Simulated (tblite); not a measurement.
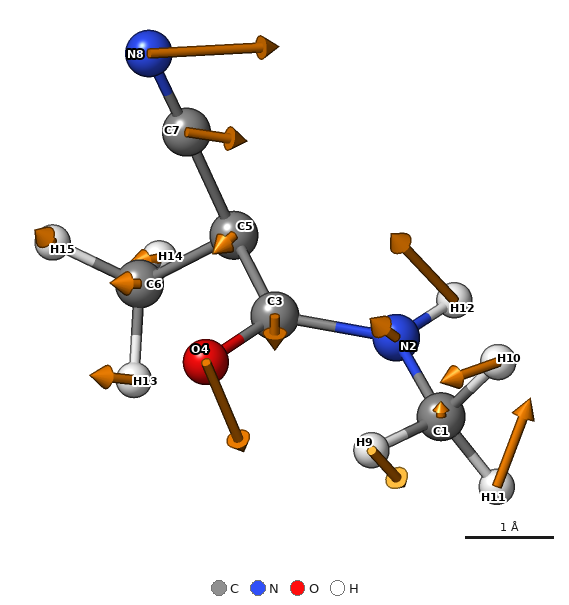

A relaxation of C5H7N2O (multiplicity 2). The starting structure is drawn; orange arrows show the displacements, at their true length. The two geometries are superimposed by the best rigid fit.

A ball-and-stick model, seen from a free direction.

All numbers below come from GFN2-xTB geometry optimisation, gas phase (tblite). 

Q: What did the optimiser do to the structure, and how much energy did it gain?

A: The atom that moves furthest after the best rigid fit is N8 (1.70 Å). By element the largest moves are N 1.70 Å, O 1.63 Å, H 1.54 Å, C 0.80 Å. Among the contacts that change: C5–C7 1.487 → 1.376 Å, N2–C3 1.417 → 1.361 Å, C6–H15 1.128 → 1.091 Å, C3–O4 1.253 → 1.219 Å. Among the angles between lasting bonds that change: C3–C5–C7 105.1° → 120.6°, C6–C5–C7 108.2° → 121.0°, C5–C6–H13 114.8° → 108.8°. After 123 geometry steps the energy has fallen by 1.371 eV. The run took 0.57 s on 1 thread of Arm Neoverse V2, with other jobs on the host.
